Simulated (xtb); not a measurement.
# C3H9B (BMe3) at GFN1-xTB

What is the vertical singlet–triplet gap of C3H9B (BMe3) at GFN1-xTB? 

The results are computed with xtb 6.7.1.

8 further runs of the same task are left out: 8 set aside as unsound or not needed.

## 1. The molecule

C3H9B: 13 atoms, total charge 0, spin state singlet. As SMILES, `CB(C)C`. The shape is that of a GFN2-xTB optimisation.

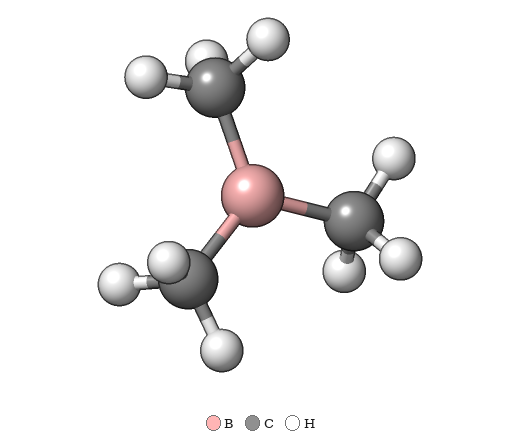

The structure, seen from a chosen angle (boron pink, carbon grey, hydrogen white).

## 2. Energy and forces at GFN1-xTB

The input, detailed.inp:

```
$chrg 0
$spin 0
$end
```

The input, in.coord:

```
$coord angs
     0.0000300    -0.0002300    -0.0123900  B
     1.5774400    -0.0227000    -0.0208300  C
     1.9645400     0.4590300     0.8771500  H
     1.9725700     0.5553200    -0.8550800  H
     2.0105000    -1.0184400    -0.0712500  H
    -0.7686800     1.3775600    -0.0042200  C
    -1.3633900     1.4702600     0.9046300  H
    -1.4808600     1.4315100    -0.8268600  H
    -0.1249800     2.2517600    -0.0650900  H
    -0.8092000    -1.3546300     0.0107900  C
    -1.8892500    -1.2340100    -0.0148100  H
    -0.5626500    -1.9255000     0.9059300  H
    -0.5260800    -1.9899300    -0.8279600  H
$end
```

On the command line:

```sh
$ xtb in.coord --input detailed.inp --grad --gfn 1 -P 1 > out.txt
```

The program printed:

```text
* xtb version 6.7.1
[...]
          :  # basis functions                  34          :
[...]
          :  # electrons                        24          :
[...]
          :  Hamiltonian                  GFN1-xTB          :
[...]
          :  net charge                          0          :
          :  unpaired electrons                  0          :
[...]
   *** convergence criteria satisfied after 10 iterations ***
[...]
         ::                     SUMMARY                     ::
         :::::::::::::::::::::::::::::::::::::::::::::::::::::
         :: total energy             -12.636236684104 Eh    ::
         :: gradient norm              0.006571926543 Eh/a0 ::
         :: HOMO-LUMO gap              5.345008229439 eV    ::
         ::.................................................::
         :: SCC energy               -12.827932187840 Eh    ::
         :: -> electrostatic           0.002298740494 Eh    ::
         :: repulsion energy           0.195272118326 Eh    ::
         :: dispersion energy         -0.003576614590 Eh    ::
         :: halogen bond corr.         0.000000000000 Eh    ::
         :: add. restraining           0.000000000000 Eh    ::
         :: total charge               0.000000000000 e     ::
         :::::::::::::::::::::::::::::::::::::::::::::::::::::
[...]
        12        2.0000           -0.4467843             -12.1576 (HOMO)
        13                         -0.2503589              -6.8126 (LUMO)
[...]
     #   Z sym  total        # sym  WBO       # sym  WBO       # sym  WBO
 ---------------------------------------------------------------------------
     1   5 B    3.222 --     2 C    1.023     6 C    1.023    10 C    1.023
     2   6 C    3.975 --     1 B    1.023     5 H    0.985     4 H    0.964
                             3 H    0.960
     3   1 H    1.002 --     2 C    0.960
     4   1 H    1.002 --     2 C    0.964
     5   1 H    1.003 --     2 C    0.985
     6   6 C    3.975 --     1 B    1.023     9 H    0.985     8 H    0.964
                             7 H    0.960
     7   1 H    1.002 --     6 C    0.960
     8   1 H    1.002 --     6 C    0.964
     9   1 H    1.003 --     6 C    0.985
    10   6 C    3.975 --     1 B    1.023    11 H    0.985    13 H    0.963
                            12 H    0.961
[...]
          | TOTAL ENERGY              -12.636236684104 Eh   |
          | GRADIENT NORM               0.006571926543 Eh/α |
          | HOMO-LUMO GAP               5.345008229439 eV   |
           -------------------------------------------------
[...]
```

Standard error:

```text
normal termination of xtb
```

It took 0.046 s on 1 thread of Intel Xeon Platinum 8259CL at 2.50GHz (Skylake/Cascade Lake), shared host.

## 3. The triplet

The input, coord:

```
$coord
      0.000056691784     -0.000434637009     -0.023413706684  b
      2.980929578030     -0.042896783029     -0.039362995176  c
      3.712442560872      0.867440982987      1.657573270215  h
      3.727617061653      1.049402711527     -1.615867014645  h
      3.799294373560     -1.924572674364     -0.134642986380  h
     -1.452594677477      2.603211120239     -0.007974644246  c
     -2.576433701054      2.778388731992      1.709502944120  h
     -2.798419828913      2.705161844663     -1.562538943408  h
     -0.236177971056      4.255209698387     -0.123002273452  h
     -1.529166380047     -2.559879700202      0.020390144885  c
     -3.570165080949     -2.331940935049     -0.027986843906  h
     -1.063254404021     -3.638667652967      1.711959588082  h
     -0.994147119643     -3.760422707177     -1.564617642145  h
$end
```

On the command line:

```sh
$ xtb coord --gfn1 --grad --uhf 2 -P 1 > xtb.out
```

The program printed:

```text
* xtb version 6.7.1
[...]
[WARNING] Please study the warnings concerning your input carefully
-1- prog_main_parseArguments: The use of '--gfn1' is discouraged, please use '--gfn 1' next time
########################################################################
[...]
          :  # basis functions                  34          :
[...]
          :  # electrons                        24          :
[...]
          :  Hamiltonian                  GFN1-xTB          :
[...]
          :  net charge                          0          :
          :  unpaired electrons                  2          :
[...]
   *** convergence criteria satisfied after 13 iterations ***
[...]
         ::                     SUMMARY                     ::
         :::::::::::::::::::::::::::::::::::::::::::::::::::::
         :: total energy             -12.429982261644 Eh    ::
         :: gradient norm              0.043788736308 Eh/a0 ::
         :: HOMO-LUMO gap              2.531687434832 eV    ::
         ::.................................................::
         :: SCC energy               -12.621677765375 Eh    ::
         :: -> electrostatic           0.001665783723 Eh    ::
         :: repulsion energy           0.195272118321 Eh    ::
         :: dispersion energy         -0.003576614590 Eh    ::
         :: halogen bond corr.         0.000000000000 Eh    ::
         :: add. restraining           0.000000000000 Eh    ::
         :: total charge               0.000000000000 e     ::
         :::::::::::::::::::::::::::::::::::::::::::::::::::::
[...]
        13        1.0000           -0.2249615              -6.1215 (HOMO)
        14                         -0.1319237              -3.5898 (LUMO)
[...]
     #   Z sym  total        # sym  WBO       # sym  WBO       # sym  WBO
 ---------------------------------------------------------------------------
     1   5 b    2.625 --    10 c    0.799     2 c    0.799     6 c    0.797
     2   6 c    3.735 --     4 h    0.963     5 h    0.963     3 h    0.963
                             1 b    0.799
     3   1 h    1.014 --     2 c    0.963
     4   1 h    1.011 --     2 c    0.963
     5   1 h    0.986 --     2 c    0.963
     6   6 c    3.735 --     9 h    0.964     8 h    0.963     7 h    0.963
                             1 b    0.797
     7   1 h    1.014 --     6 c    0.963
     8   1 h    1.011 --     6 c    0.963
     9   1 h    0.986 --     6 c    0.964
    10   6 c    3.735 --    11 h    0.964    13 h    0.963    12 h    0.963
                             1 b    0.799
[...]
          | TOTAL ENERGY              -12.429982261644 Eh   |
          | GRADIENT NORM               0.043788736308 Eh/α |
          | HOMO-LUMO GAP               2.531687434832 eV   |
           -------------------------------------------------
[...]
```

Standard error:

```text
normal termination of xtb
```

It took 0.05 s on 1 thread of Intel Xeon Platinum 8259CL at 2.50GHz (Skylake/Cascade Lake), shared host.

## 4. What came out

Level: GFN1-xTB.

```
                                        quantity         value
                           singlet: total energy  -12.63624 Eh
                          singlet: dipole moment        0.07 D
                            singlet: HOMO energy     -12.16 eV
                            singlet: LUMO energy      -6.81 eV
                          singlet: HOMO–LUMO gap       5.35 eV
                      singlet: dispersion energy  -9.39 kJ/mol
               singlet: largest force on an atom    0.118 eV/Å
                           triplet: total energy  -12.42998 Eh
                          triplet: dipole moment        0.04 D
            triplet: HOMO energy (partly filled)      -6.12 eV
                            triplet: LUMO energy      -3.59 eV
                      triplet: dispersion energy  -9.39 kJ/mol
               triplet: largest force on an atom    1.197 eV/Å
vertical energy of the triplet above the singlet      5.612 eV
```

**Reading.** The method runs without spin polarisation, so open shells lack the exchange term that lowers high spin: such gaps come out too high and can have the wrong sign. At this shape the triplet lies 5.61 eV (129 kcal/mol) above the singlet. Mulliken charges (triplet) run from -0.09 on B1 to +0.04 on H5.
